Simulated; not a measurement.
A series of calculations on BSiAsH5OF

## 1. Relaxation

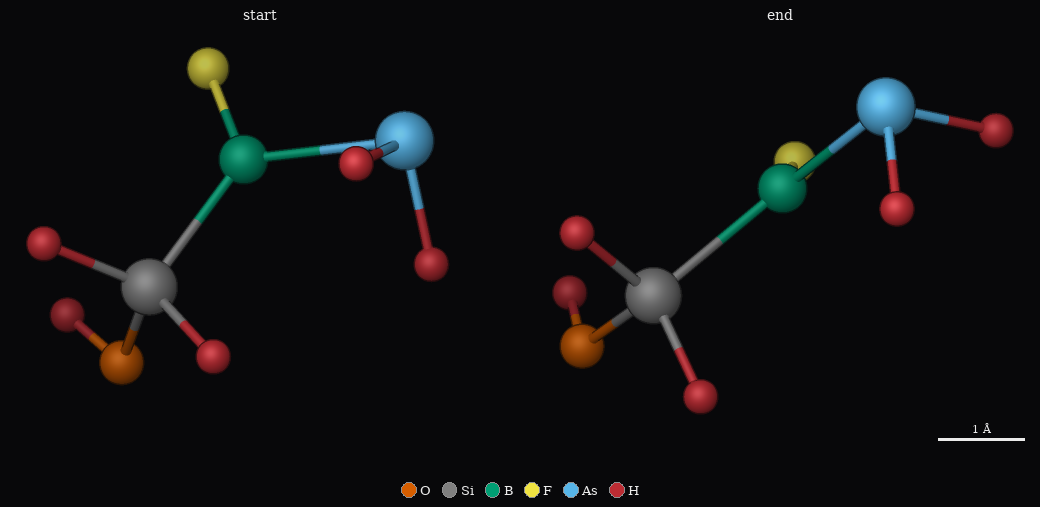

The structure of BSiAsH₅OF before (left) and after (right) a relaxation, at one scale.

The picture is a ball-and-stick view, seen from a free direction.

The run was meant to prepare an end point of a later path (inversion) calculation, from a guessed geometry; whether the relaxed structure still is that end point isn't judged here.

Method: RKS PBE0-D4/def2-SVP. (no spin polarisation; force threshold 0.015 eV/Å; at most 40 steps)

Q: What changed between the two?

A: The largest move after the best rigid fit is that of an H atom, 1.65 Å. By element the largest moves are H 1.65 Å, F 1.41 Å, As 0.74 Å, O 0.72 Å, B 0.41 Å, Si 0.21 Å. Among the contacts that change: B–F 1.469 → 1.331 Å, B–Si 1.917 → 2.038 Å, H–O 1.036 → 0.962 Å, As–H 1.571 → 1.520 Å. Among the angles between lasting bonds that change: Si–O–H 107.8° → 115.8°, Si–B–F 124.1° → 119.0°, B–As–H 90.5° → 95.3°. Among other motions, groups turn about As–B by about 85°, B–Si by about 60°, O–Si by about 30°. The energy falls by 21.2 kcal/mol in 26 accepted moves (27 points after the start). Largest force component: 3.7 eV/Å at the start, 0.011 eV/Å at the end. The line search rejected the trial step at point 16 of the run, counted from 0. The forces were under the threshold at step 20 (counted from 0), but the run went on from there. Cost: 40 s on 2 threads of AMD EPYC 9R45 96-Core Processor (Zen 5), with other jobs on the host, peak memory 0.31 GiB.

## 2. Relaxation

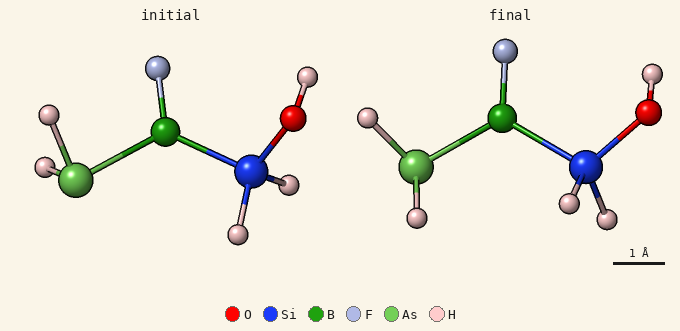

The structure of BSiAsH₅OF before (left) and after (right) a relaxation, at one scale.

The picture is a ball-and-stick view, seen at a tilt.

The run was meant to prepare an end point of a later path (inversion) calculation, from a guessed geometry; whether the relaxed structure still is that end point isn't judged here.

All numbers below come from RKS PBE0-D4/def2-SVP. Settings: no spin polarisation; force threshold 0.015 eV/Å; at most 40 steps.

> Describe what moved and what it gained.

An H atom moves most after the best rigid fit: 2.20 Å. By element the largest moves are H 2.20 Å, As 1.22 Å, F 0.62 Å, O 0.53 Å, B 0.29 Å, Si 0.24 Å. Among the contacts that change: B–F 1.469 → 1.331 Å, B–Si 1.917 → 2.038 Å, H–O 1.036 → 0.962 Å, As–H 1.571 → 1.520 Å. Among the angles between lasting bonds that change: Si–O–H 107.8° → 115.4°, Si–B–F 124.1° → 118.9°, B–As–H 90.5° → 94.9°. Among other motions, groups turn about As–B by about 90°, B–Si by about 60°, O–Si by about 35°. Over 24 accepted moves (26 points after the start) the energy falls by 93.2 kJ/mol. The largest force component goes from 3.8 to 0.013 eV/Å. The line search rejected the trial steps at points 3, 20 of the run, counted from 0.

## 3. Path

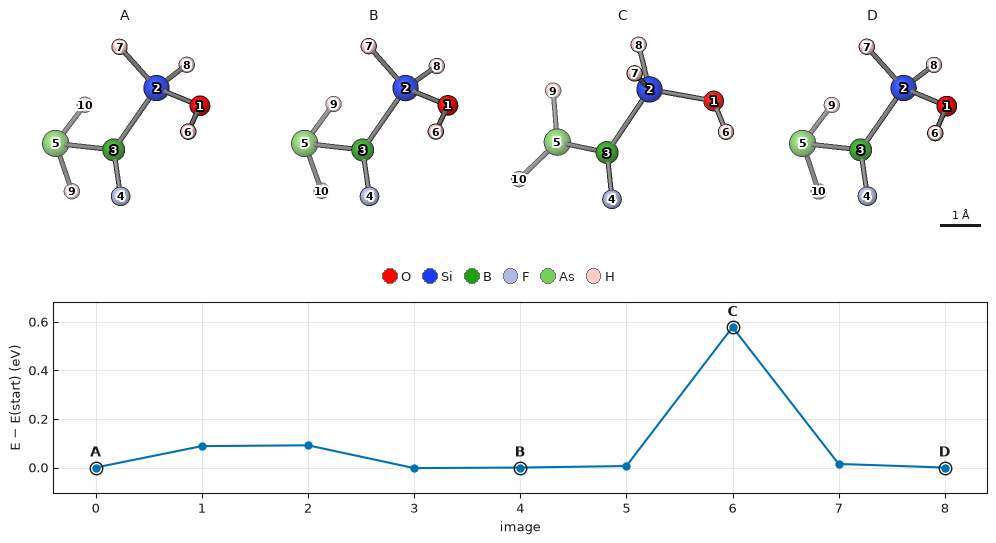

A nudged-elastic-band calculation for BSiAsH5OF. Images are numbered from 0 (start) to 8 (end). Frames A to D are images 0, 4, 6, 8. The picture is a ball-and-stick view, seen from a free direction.

Theory: RKS PBE0-D4/def2-SVP. Settings: 7 movable images; climbing image; force threshold 0.03 eV/Å; iteration limit 60; starting path through a guess of the saddle point.

Describe the mechanism and the energy profile.

The two ends have the same energy, and the highest point, image 6, lies 0.58 eV above the start. The path has more than one stage, and so few images may leave a stage unresolved. No bond forms or breaks between the ends. Bond angles that change up to the highest image, for instance: B3–As5–H10 94.9° → 130.2°, B3–As5–H9 95.3° → 120.2°. The band converged in 31 iterations. The largest component of the band force went from 410 to 0.023 eV/Å. The climbing image converged on the top of the path. Its vibrational analysis gives one imaginary mode (470i cm⁻¹), as a transition state must have.

The run took 4.5 min on 2 threads of AMD EPYC 9R45 96-Core Processor (Zen 5) (shared host), peak memory 0.36 GiB.
